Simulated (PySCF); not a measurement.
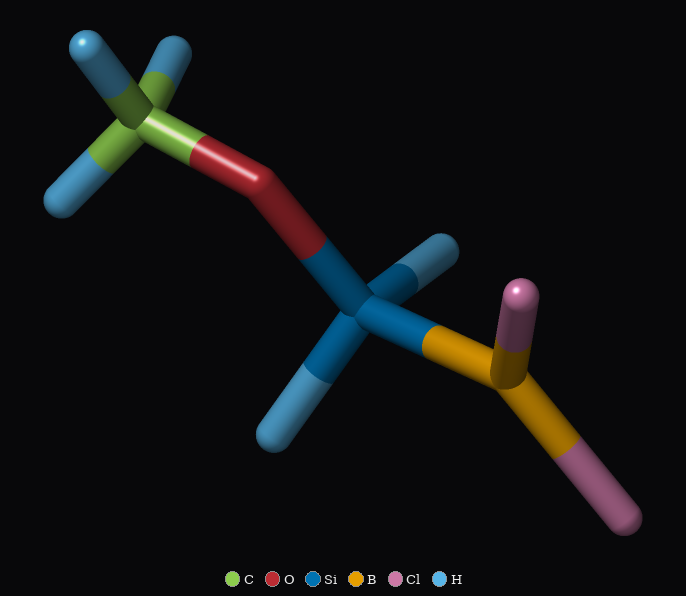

Rendered structure (stick style).

**Give the formula.**

CH₅BCl₂OSi, 11 atoms: 1 carbon, 5 hydrogen, 1 boron, 2 chlorine, 1 oxygen and 1 silicon.

**How many bonds of each kind are drawn?**

3 C–H, 2 B–Cl, 2 Si–H, 1 C–O, 1 O–Si, 1 B–Si.

**Does it have rings?**

It has no ring.

**Name functional groups in it.**

Among them: Si–H bond, Si–O bond.

**Write the SMILES.**

CO[SiH2]B(Cl)Cl

More results for the same structure follow; atom numbers are the same in all pictures, views and colours differ. The computed structure is the end point of a PBE0-D3(BJ)/def2-SVP optimisation. No frequency run is at hand to confirm it as a minimum.

## Shape

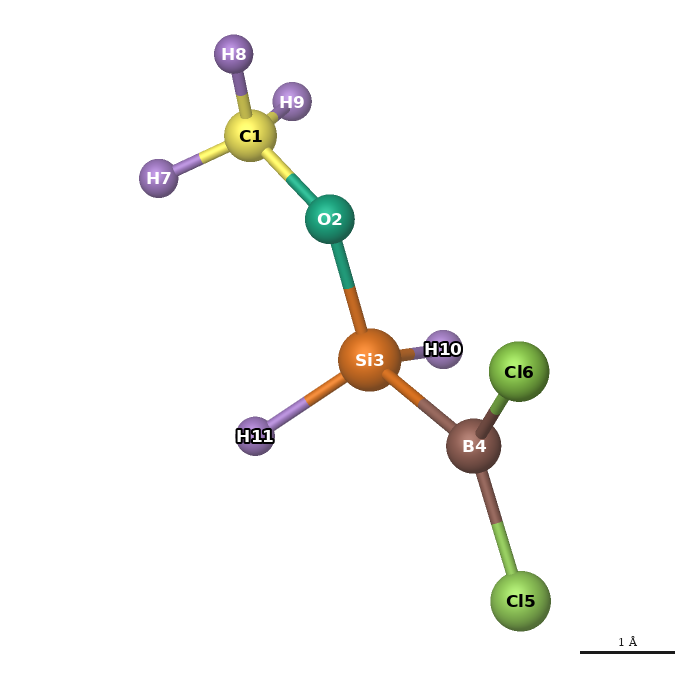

The atoms are numbered. No frequency run is at hand to confirm it as a minimum.

Give these bond angles: O2–C1–H7, O2–C1–H8, O2–C1–H9, C1–O2–Si3, O2–Si3–B4, O2–Si3–H10, O2–Si3–H11, B4–Si3–H10, B4–Si3–H11, Si3–B4–Cl5, Si3–B4–Cl6, Cl5–B4–Cl6.

```
     angle  degrees
  O2–C1–H7    112.1
  O2–C1–H8    108.8
  O2–C1–H9    112.0
 C1–O2–Si3    124.2
 O2–Si3–B4    108.0
O2–Si3–H10    111.3
O2–Si3–H11    110.7
B4–Si3–H10    109.8
B4–Si3–H11    110.2
Si3–B4–Cl5    118.7
Si3–B4–Cl6    122.4
Cl5–B4–Cl6    118.9
```

## Core levels

No frequency run is at hand to confirm it as a minimum. Level of theory: delta-SCF UKS SCAN, pcX-2 on the ionised atom, pcseg-1 elsewhere, non-relativistic (PySCF 2.14.0).

Give the core-electron binding energies (to vacuum; p and d levels without spin–orbit splitting) of C1 1s, O2 1s, Si3 1s, Si3 2p, B4 1s, Cl5 1s, Cl5 2p.

| atom | level | binding energy (eV) |
| --- | --- | --- |
| C1 | 1s | 292.4 |
| O2 | 1s | 537.8 |
| Si3 | 1s | 1842.7 |
| Si3 | 2p | 107.5 |
| B4 | 1s | 198.0 |
| Cl5 | 1s | 2819.1 |
| Cl5 | 2p | 207.1 |

## Electronic properties

No frequency run is at hand to confirm it as a minimum. Properties computed with B3LYP/cc-pVTZ, gas phase (PySCF 2.14.0).

**Estimate the HOMO energy (Kohn–Sham orbital).**

−7.92 eV.

**Estimate the HOMO–LUMO gap.**

5.67 eV.

**Estimate the dipole moment.**

1.40 D.

## Spin–spin coupling

No frequency run is at hand to confirm it as a minimum. Method: B3LYP/6-31G* indirect spin-spin coupling, non-relativistic, gas phase (PySCF 2.14.0). Isotopes: 11B, 13C, 1H, 17O, 29Si.

Give the spin–spin coupling constants of these pairs, with the number of bonds between them: O2/Si3, Si3/B4, Si3/H11, Si3/H10, C1/Si3, O2/B4, B4/H11, B4/H10, C1/B4, Si3/H8, Si3/H9, Si3/H7.

| pair | bonds apart | J (Hz) |
| --- | --- | --- |
| O2, Si3 | 1 | −19.2 |
| Si3, B4 | 1 | −134.7 |
| Si3, H11 | 1 | −178.8 |
| Si3, H10 | 1 | −178.5 |
| C1, Si3 | 2 | 2.5 |
| O2, B4 | 2 | −12.5 |
| B4, H11 | 2 | 12.1 |
| B4, H10 | 2 | 13.0 |
| C1, B4 | 3 | 4.8 |
| Si3, H8 | 3 | −11.6 |
| Si3, H9 | 3 | −0.6 |
| Si3, H7 | 3 | −1.5 |

## Quadrupole coupling

No frequency run is at hand to confirm it as a minimum. Electric field gradients from the ground-state density, B3LYP/cc-pVTZ (PySCF 2.14.0), non-relativistic apart from any core potentials.

Give the largest field-gradient component, the quadrupole coupling constant and the asymmetry for 17O at O2 (Q = −25.6 mb), 11B at B4 (Q = 40.59 mb), 35Cl at Cl5 (Q = −81.7 mb), 35Cl at Cl6 (Q = −81.7 mb), 2H at H7 (Q = 2.86 mb), 2H at H8 (Q = 2.86 mb).

```json
{"atom": "O2", "V_zz (a.u.)": "1.652", "e²qQ/h (MHz)": "−9.94", "η": "0.44"}
{"atom": "B4", "V_zz (a.u.)": "0.381", "e²qQ/h (MHz)": "3.63", "η": "0.62"}
{"atom": "Cl5", "V_zz (a.u.)": "1.845", "e²qQ/h (MHz)": "−35.4", "η": "0.73"}
{"atom": "Cl6", "V_zz (a.u.)": "1.856", "e²qQ/h (MHz)": "−35.6", "η": "0.83"}
{"atom": "H7", "V_zz (a.u.)": "0.254", "e²qQ/h (MHz)": "0.171", "η": "0.09"}
{"atom": "H8", "V_zz (a.u.)": "0.263", "e²qQ/h (MHz)": "0.177", "η": "0.08"}
```

Cost: 4 timed runs behind this (inputs of 11 atoms) needed 16 to 63 s of wall time each, on one thread of Intel Xeon Platinum 8488C. For example: B3LYP/6-31G* indirect spin-spin coupling, 16 s; B3LYP/cc-pVTZ indirect spin-spin coupling, 59 s; PBE0-D3(BJ)/def2-SVP geometry optimisation, 63 s. The times give a sense of scale, and aren't a controlled comparison. The hosts were shared, so the times are rough.
